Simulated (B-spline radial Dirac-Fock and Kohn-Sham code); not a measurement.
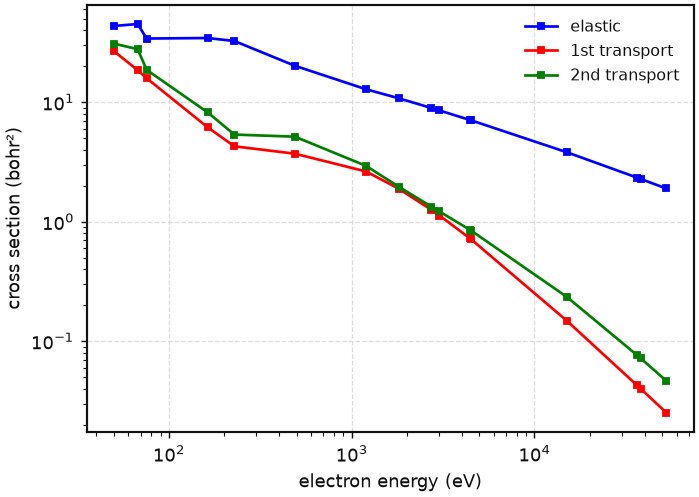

Integrated elastic and transport cross sections for electrons against energy. The figure is for the oganesson atom. The calculation used Dirac partial waves in the static Dirac–Fock field with Furness–McCarthy exchange, no polarisation or absorption (a B-spline radial code).

Question: What are the elastic and first transport cross sections at 163 eV?

Answer: 34.4 and 6.14 bohr².
